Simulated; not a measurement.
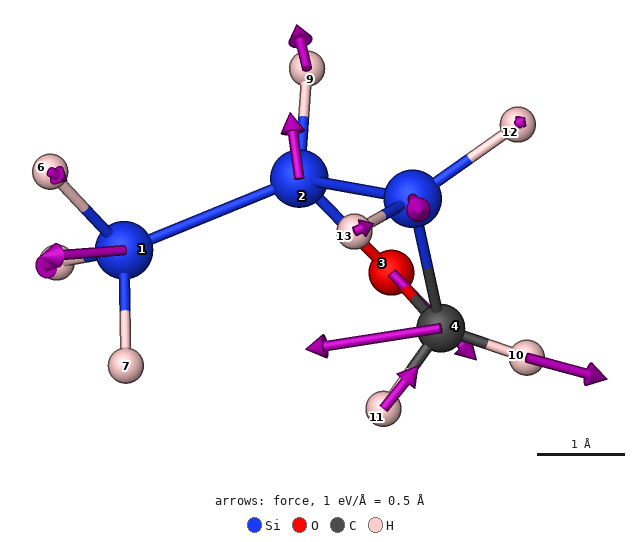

Starting geometry of CH₈OSi₃ (coarse preliminary run) with the computed forces as purple arrows. The picture is a ball-and-stick view, seen at a tilt.

The start comes from a force field.

Level of theory: RKS PBE-D4/def2-SVP. Set-up: force threshold 0.03 eV/Å; at most 200 steps.

### What follows when this structure is relaxed?

It isn't relaxed: the largest force vector, on the C atom, is 3.30 eV/Å. The final displacements have little in common with the starting forces (cosine between the two patterns 0.16). After 11 accepted moves (13 points after the start) the energy has fallen by 17.4 kcal/mol. Largest force component: 3.3 eV/Å at the start, 0.025 eV/Å at the end. The line search rejected the trial steps at points 4, 11 of the run, counted from 0. The forces were under the threshold at step 9 (counted from 0), but the run went on from there. The atom that moves furthest after the best rigid fit is an H atom (0.73 Å). Largest moves by element: H 0.73 Å, O 0.39 Å, Si 0.34 Å, C 0.22 Å. Near-neighbour distances that change, for instance: Si–Si 2.191 → 2.346 Å, Si–Si 2.204 → 2.355 Å, C–O 1.535 → 1.451 Å, O–Si 1.653 → 1.722 Å. Among the angles between lasting bonds that change: Si–Si–H 116.8° → 110.1°, O–C–Si 95.8° → 102.0°, H–Si–H 115.0° → 109.0°. Among other motions, torsion angles change about C–O by about 25°, O–Si by about 20°, C–Si by about 20°.

A run of the calculation behind this (13 atoms in its input) needed 22 s of wall time on 4 threads of Arm Neoverse V1. The command was `dft run in.yaml --threads 4 --pin off --events-out ev --progress --plain --max-ram 10444MiB`. The host was shared, and the program was a development build.
